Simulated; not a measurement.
# CF2InN (charge +1): single-point calculation

System: CF2InN, charge +1, multiplicity 2.
Method: HF/STO-3G, UHF.

The geometry was optimised with HF/STO-3G.

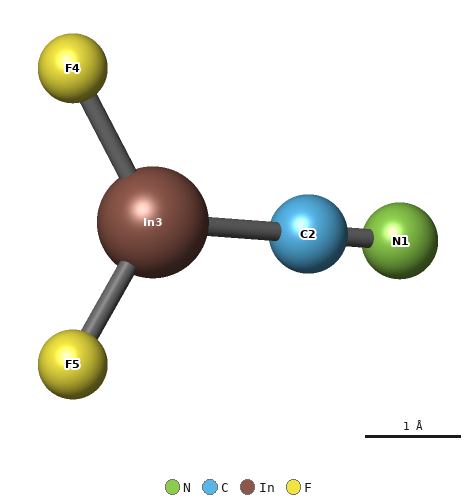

*The structure as given in the input (ball-and-stick view, seen at a tilt; atoms are numbered from 1 in the order of the input). Sticks mark near contacts.*

Bond lengths as drawn: C–In 1.96 Å, C–N 1.16 Å and F–In 1.87 Å.

The input:
```yaml
crystal:
  periodic: [false, false, false]
  atoms:
    - {symbol: "N", position_ang: [1.258070, -1.543248, 1.539929]}
    - {symbol: C, position_ang: [0.682354, -0.838199, 0.825885]}
    - {symbol: In, position_ang: [-0.294404, 0.357986, -0.385572]}
    - {symbol: F, position_ang: [-1.816767, -0.175685, -1.325531]}
    - {symbol: F, position_ang: [0.220648, 2.125546, -0.696011]}
basis:
  gaussian: {orbitals: STO-3G}
total_charge: 1
magnetization: {spin_polarized: true, initial_magnetization: 1}
hamiltonian: {xc: hf}
```

Hardware: 1 thread of Arm Neoverse V2, 24 GiB of memory available, shared host.

Launched with:
```bash
dft run in.yaml --threads 1 --pin off --max-ram 3480MiB --events-out events.jsonl --progress --plain --runs-dir runs
```

What the program printed:
```
Functional definition: HF
  name "HF"
  exchange = exact_x
  correlation = 0
651 factors; integrals over basis functions are off by at most 3.3e-5 eV
mean field evaluation 1: about -162437.6377 eV, gradient 2.8e1 eV
mean field evaluation 2: about -162437.6697 eV, gradient 2.8e1 eV
mean field evaluation 4: about -162445.6560 eV, gradient 4.2e0 eV
mean field evaluation 8: about -162445.8731 eV, gradient 1.7e0 eV
mean field evaluation 16: about -162448.3702 eV, gradient 3.6e-1 eV
mean field evaluation 32: about -162445.2564 eV, gradient 7.6e0 eV
mean field evaluation 64: about -162448.2835 eV, gradient 2.1e-1 eV
mean field evaluation 96: about -162448.3583 eV, gradient 2.1e-1 eV
mean field evaluation 128: about -162448.0085 eV, gradient 9.9e-1 eV
mean field evaluation 160: about -162439.3200 eV, gradient 1.6e1 eV
mean field evaluation 192: about -162442.3084 eV, gradient 1.9e1 eV
mean field evaluation 224: about -162447.8577 eV, gradient 3.3e0 eV
mean field evaluation 256: about -162445.9926 eV, gradient 9.8e-4 eV
mean field evaluation 288: about -162448.0643 eV, gradient 1.9e-3 eV
mean field -162448.37576798 eV, -5969.8676980092 hartree, gradient 6.5e-6 eV, S^2 0.844501; 7 other end points of the search recorded, 0 dependent functions left out
reference -162448.37576798 eV, -5969.8676980092 hartree; 40, 39 occupied and 7, 8 virtual orbitals, 651 factors
Total energy: -162448.37576798 eV, -5969.8676980092 hartree
```

Results in brief:

- outcome: converged
- total energy: −5969.867698 hartree
- basis functions: 47
- ⟨S²⟩: 0.845
- SCF solution under orbital rotations: stable
- wall time: 11 s
- peak memory: 0.16 GiB

Notes:

⟨S²⟩ is 0.84 against 0.75 for a pure state: the solution is spin-contaminated.
